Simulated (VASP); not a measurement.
# How the atoms of AlGa₃N₄ vibrate

AlGa₃N₄ in the monoclinic space group Pm. Drawn are two of the zone-centre modes. The arrows give direction and relative size of each atom's displacement. Modes computed with LDA in VASP (8 × 8 × 4 k-points), at the computed lattice constants.

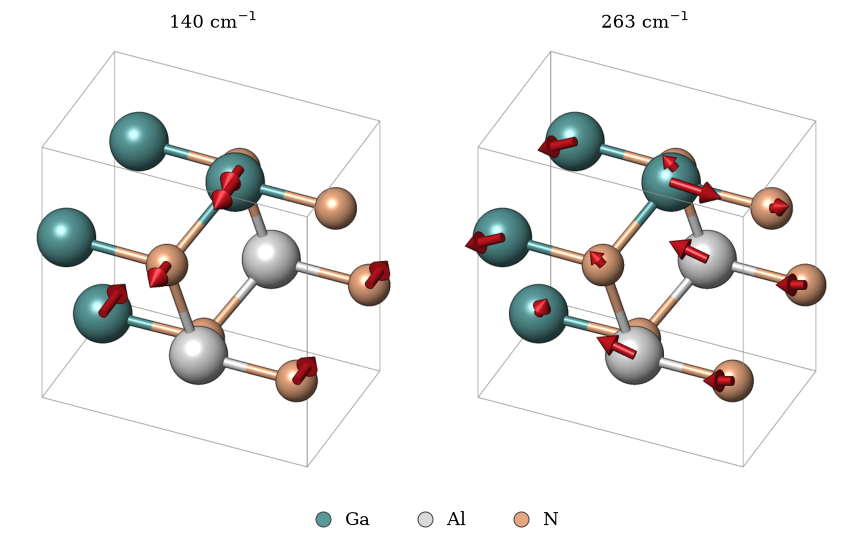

The mode at 140 cm⁻¹: Ga has 88 % of the kinetic energy. The mode at 263 cm⁻¹: Ga has 84 % of the kinetic energy.

The structure was drawn up for calculations; no measured crystal of this kind stands behind it.

Cost of the run (VASP, finite displacements, LDA, AlGa3N4, 8 atoms, k-mesh 8×8×4, cutoff 560 eV): 32 min of wall time on 16 MPI ranks of AMD EPYC 7R13 (Zen 3), shared host.
